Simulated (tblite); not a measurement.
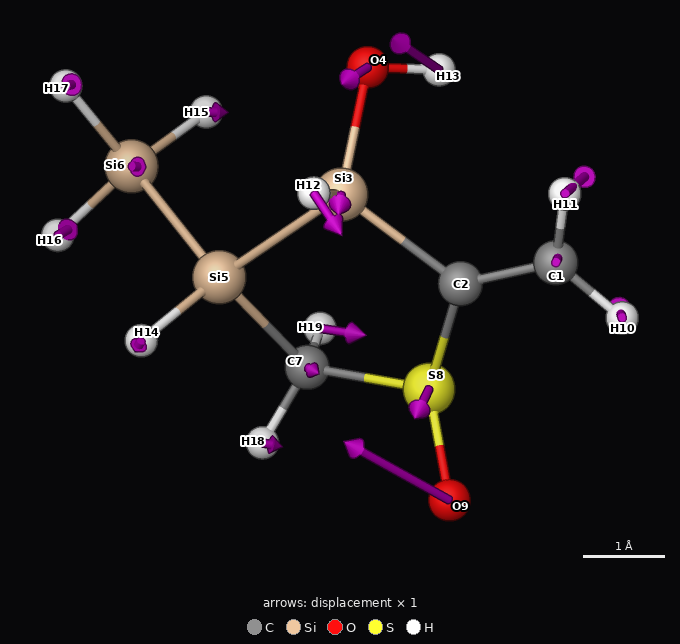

This is a relaxation of C₃H₁₀O₂SSi₃. The starting structure is drawn; purple arrows show the displacements, at their true length. The two geometries are superimposed by the best rigid fit.

Style: ball-and-stick. Shown at a tilt.

Computed with GFN2-xTB geometry optimisation, gas phase (tblite). 

What did the optimiser do to the structure, and how much energy did it gain?

Answer. The energy falls by 47.8 kcal/mol in 165 geometry steps. The atom that moves furthest after the best rigid fit is O9 (1.94 Å). Largest moves by element: O 1.94 Å, H 1.64 Å, C 0.97 Å, S 0.72 Å, Si 0.44 Å. Near-neighbour distances that change, for instance: Si3–Si5 2.204 → 2.318 Å, Si5–Si6 2.219 → 2.325 Å, C7–S8 1.749 → 1.833 Å, Si5–C7 1.851 → 1.933 Å. Among the angles between lasting bonds that change: C2–S8–C7 112.4° → 93.8°, Si5–Si3–H12 113.3° → 129.4°, Si3–O4–H13 106.7° → 122.3°. Among other motions, torsion angles change about Si3–O4 by about 70°, C2–Si3 by about 35°.

Time and hardware: the GFN2-xTB geometry optimisation behind this (19 atoms in its input) took 3.6 s (wall time) on one thread of Arm Neoverse N1, with a peak memory of 0.18 GiB. The host was shared, so the time is rough.
